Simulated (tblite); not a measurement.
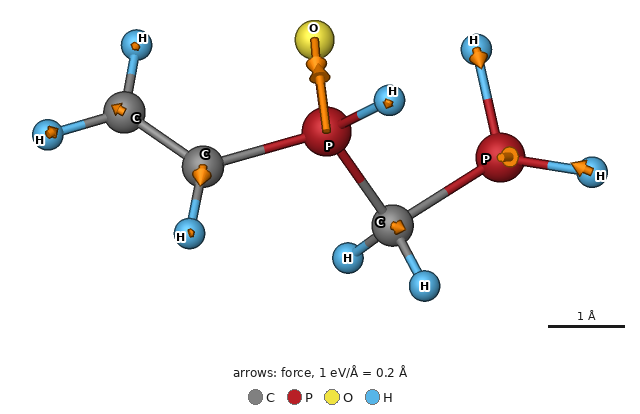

Starting geometry of C3H8OP2 with the computed forces as orange arrows. The picture is a ball-and-stick view, seen at a tilt.

Computed with GFN2-xTB geometry optimisation, gas phase (tblite 0.8.0). 

Q: What follows when this structure is relaxed?

A: It isn't relaxed: the largest force vector, on a P atom, is 5.50 eV/Å. The final displacements have little in common with the starting forces (cosine between the two patterns 0.23). After 72 geometry steps the energy has fallen by 122.4 kJ/mol. An H atom moves most after the best rigid fit: 0.90 Å. By element the largest moves are H 0.90 Å, P 0.41 Å, O 0.31 Å, C 0.14 Å. Among the contacts that change: O–P 1.548 → 1.461 Å, H–P 1.466 → 1.393 Å, C–P 1.795 → 1.835 Å, C–H 1.107 → 1.078 Å. Bond angles that change, for instance: H–P–H 108.4° → 91.6°, C–P–H 109.0° → 94.8°, C–P–H 108.0° → 94.8°. Among other motions, groups turn about C–P by about 40°.
